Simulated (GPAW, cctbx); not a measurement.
# K2RbRh: deformation density and structure factors from DFT

Aim: compute the bonding part of the density of K2RbRh, find which reflections carry it, and see how it biases an ordinary refinement.

The cell comes from substitution in a known structure type and wasn't matched to any measured phase. All numbers below are calculated.

## 1. Relax the structure

The density hangs on the geometry, so cell and atoms are relaxed first, with the symmetry held. The cutoff is set higher than for the density because stress converges slowly with plane waves.

Settings: GPAW 26.7.0, PBE, 570 eV, 4×3×3 k-points (along the axes of the calculation cell), Fermi–Dirac width 0.1 eV, BFGS to 0.03 eV/Å.

```text
cell
1.0
     0.000000000    0.000000000    5.424000000
     7.706000000    0.000000000    0.000000000
     0.000000000    7.706000000    0.000000000
Rh Rb K
2 2 4
Direct
0.000000000 0.000000000 0.500000000
0.000000000 0.500000000 0.000000000
0.000000000 0.000000000 0.000000000
0.000000000 0.500000000 0.500000000
0.500000000 0.337300000 0.162700000
0.500000000 0.662700000 0.837300000
0.500000000 0.837300000 0.337300000
0.500000000 0.162700000 0.662700000
```

```console
$ OMP_NUM_THREADS=1 mpirun -n 4 gpaw python run.py > gpaw.log
```

```text
BFGS:    0      -16.430317        0.195004
BFGS:    1      -16.432280        0.191309
BFGS:    2      -16.480462        0.039563
BFGS:    3      -16.481423        0.024137
cell  5.5237 7.8202 7.8202  90.00 90.00 90.00
volume 337.805 A^3, largest force 0.017 eV/A, largest stress 0.09 GPa
```

After 3 steps the volume has changed by +4.9 % and the energy by -0.051 eV; the largest stress left is 0.09 GPa. It took 1.8 min on 4 cores of INTEL(R) XEON(R) PLATINUM 8581C CPU @ 2.10GHz (Emerald Rapids) (shared host), peak memory 1.3 GiB.

Relaxed structure: P4/mbm (no. 127), a = 7.8202 Å, b = 7.8202 Å, c = 5.5237 Å, α = 90.00°, β = 90.00°, γ = 90.00°.

| atom | mult. | x | y | z |
| --- | --- | --- | --- | --- |
| Rh1 | 2 | 0 | 1/2 | 0 |
| Rb1 | 2 | 0 | 0 | 0 |
| K1 | 4 | 0.3298 | 0.1702 | 1/2 |

## 2. The all-electron density

X-rays see the whole electron density, so the PAW density is rebuilt with its core regions. Subtracting spherical free atoms from the same code cancels the cores and leaves the deformation density Δρ, the part due to bonding.

Settings: PBE, 450 eV, 4×3×3 k-points (along the axes of the calculation cell), Fermi–Dirac width 0.1 eV; primitive cell of 8 atoms.

```console
$ OMP_NUM_THREADS=1 mpirun -n 4 gpaw python run.py > gpaw.log
```

```text
|iter:   1|       0s |  -21.657651 | -0.12 |       |
|iter:   2|       2s |  -19.448815 | -1.05 | -1.08 |
|iter:   3|       3s |  -17.401132 | -0.55 | -1.15 |
...
|iter:  12|      16s |  -16.205571c| -6.66 | -4.45c|
|iter:  13|      18s |  -16.205565c| -7.40 | -4.98c|
|iter:  14|      18s |  -16.205573c| -7.79c| -5.36c|
```

```text
grid (56, 80, 80)  electrons 240.000  moved by bonding 1.376 e
deformation density beyond 0.5 A of the nuclei: max 0.059, min -0.083 e/A^3
atom        x       y       z   Voronoi charge  moment
Rh1    0.0000  0.0000  0.5000     -0.517       0.00
Rh2    0.0000  0.5000  0.0000     -0.517       0.00
Rb3    0.0000  0.0000  0.0000      0.201       0.00
Rb4    0.0000  0.5000  0.5000      0.201       0.00
K 5    0.5000  0.3298  0.1702      0.158       0.00
K 6    0.5000  0.6702  0.8298      0.158       0.00
K 7    0.5000  0.8298  0.3298      0.158       0.00
K 8    0.5000  0.1702  0.6702      0.158       0.00
mean inner potential of superposed free atoms 10.623 V
total magnetic moment 0.000 muB
```

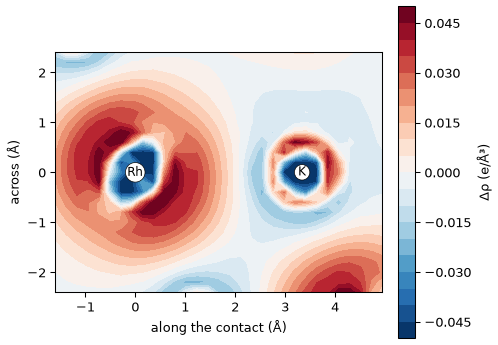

Deformation density in a plane through the shortest contact of the Rh atom at the origin; red gains electrons, blue loses them.

Rh gains most (-0.52 e) and Rb loses most (+0.20 e), as electronegativity suggests. Along the shortest contact from the Rh atom at the map's origin, Rh–K at 3.34 Å, Δρ is +0.02 e/Å³ at the midpoint and highest, +0.06, 0.79 Å from Rh (points within 0.5 Å of a nucleus left out): little piles up between the atoms. Point values carry grid noise of about 0.01 e/Å³. The run needed 14 iterations, 28 s.

## 3. From the density to structure factors

The Fourier components of Δρ, added to those of the free atoms, give the static X-ray structure factors; the Mott–Bethe relation turns them into the Fourier components V of the potential that fast electrons feel.

```text
static structure factors of the conventional cell: F in electrons, V (Mott-Bethe) in volts
   h  k  l      d  |F| table  |F| free   |F| DFT   change   |V| free  |V| DFT  change %
   1  1  0  5.5297    31.765    31.713    32.657    0.943     0.770    0.379    -50.8
   0  0  1  5.5237    85.212    85.169    86.045    0.877     1.172    0.809    -31.0
   2  0  0  3.9101   111.755   111.699   111.999    0.300     2.373    2.311     -2.6
   1  1  1  3.9080     0.514     0.420     0.765    0.345     0.412    0.484     17.4
   2  1  0  3.4973    45.707    45.722    45.718   -0.004     1.737    1.738      0.0
   2  0  1  3.1914   172.354   172.262   172.346    0.083     4.505    4.493     -0.3
   2  1  1  2.9548    43.360    43.365    43.298   -0.068     1.519    1.527      0.5
   2  2  0  2.7649   151.460   151.351   151.375    0.025     3.591    3.588     -0.1
   0  0  2  2.7618   192.084   191.981   191.728   -0.253     4.970    4.996      0.5
   3  1  0  2.4730    12.831    12.966    13.097    0.131     0.622    0.611     -1.7
   2  2  1  2.4724   114.647   114.538   114.367   -0.171     2.281    2.295      0.6
   1  1  2  2.4708    26.006    25.885    25.612   -0.273     0.637    0.659      3.6
   3  1  1  2.2571    38.027    37.923    37.777   -0.146     1.005    1.015      1.0
   2  0  2  2.2559    98.319    98.217    97.936   -0.281     1.721    1.740      1.1
```

The largest X-ray change is +0.94 e on 110, 3.0 % of |F|. For electrons V goes as (Z − F)/g², so a change of F counts against Z − F, which is small at low angle and wherever the atoms' terms cancel: |V| of 110 moves by -50.8 % (0.77 to 0.38 V) against +3.0 % in |F|. These compare absolute values; so weak a component may also change sign. The last three rows change by 0.28 e or less, against 0.94 e at the top: the effect is concentrated at low angle. The tabulated Hartree–Fock atoms differ from the free DFT atoms by up to 0.13 e, so the choice of reference atom matters too.

## 4. The functional ladder

The same geometry is run with other functionals, to see whether the bonding signal is larger than the spread between approximations. Free atoms are LDA for LDA and PBE otherwise. Any other changed setting is in the row's label.

```
   run  ΔF 110 (e)  ΔF 001 (e)  ΔF 111 (e)  q(Rh) (e)  moved (e)  time
   PBE      +0.943      +0.877      +0.345     -0.517      1.376  28 s
   LDA      +0.935      +0.871      +0.329     -0.505      1.355  26 s
revPBE      +0.970      +0.911      +0.359     -0.537      1.452  27 s
```

At the base's settings ΔF(110) spans +0.935 to +0.970 e, a spread of 4 % of the PBE value; over the three listed reflections the spread is at most 9 %, so sign and size hold across the functionals. Times are from shared hosts.

## 5. Refining ordinary atoms against data with bonding

Routine crystallography fits spherical atoms. To see the bias, intensities are simulated from tabulated atoms plus the DFT change ΔF, so that bonding alone can misfit (21234 reflections of the full sphere, merged to the counts below, to 0.4 Å, 1 % proportional noise plus counting noise, assumed isotropic U as listed, Δρ smeared by the mean U) and refined with cctbx over different ranges.

```
                    range  data      R1  GooF  U Rh1 (true 0.004)  U Rb1 (true 0.0043)  U K1 (true 0.0054)  largest shift (Å)  Δρ max, min (e/Å³)
                 all data  1536  0.0051  0.97              0.0040               0.0043              0.0054             0.0001         0.36, -0.31
 low resolution, d > 0.84   187  0.0033  1.11              0.0040               0.0043              0.0055             0.0002         0.13, -0.07
     high order, d < 0.75  1276  0.0059  0.95              0.0040               0.0043              0.0054             0.0000         0.24, -0.31
occupancies free, d > 0.7   311  0.0035  1.04              0.0040               0.0043              0.0055             0.0002         0.20, -0.10
```

With all data GooF is 0.97, so at this noise the bonding hardly shows; the top residual peak lies 1.47 Å from Rh and 3.06 Å from Rb. No U is off by more than 3 s.u. at low resolution. With Rh1 held at 1 and the scale free, the other occupancies refine to Rb1 1.001(0.001) and K1 1.001(0.001), within three s.u. of full.

## 6. Answer

Bonding moves 1.38 e in the primitive cell of K2RbRh and changes the structure factors of the conventional cell in the table above by at most 0.94 e (110, 3.0 %). The shortest bond, Rh–K, has Δρ = +0.02 e/Å³ at its midpoint. At the base's settings ΔF(110) spans +0.935 to +0.970 e, a spread of 4 % of the PBE value; over the three listed reflections the spread is at most 9 %, so sign and size hold across the functionals. With all data GooF is 0.97, so at this noise the bonding hardly shows. Limits: static density, frozen cores, no spin–orbit coupling.

[Outputs are excerpts: Python notices, other lines and further rows are left out; steps that failed or that the build refused (PBEsol, TPSS) are not shown.]

[Logs are printed without paths, hosts, clocks, repeated set-up lines and the standing remarks that a program may print on its own settings, such as how far it seeks lower states.]
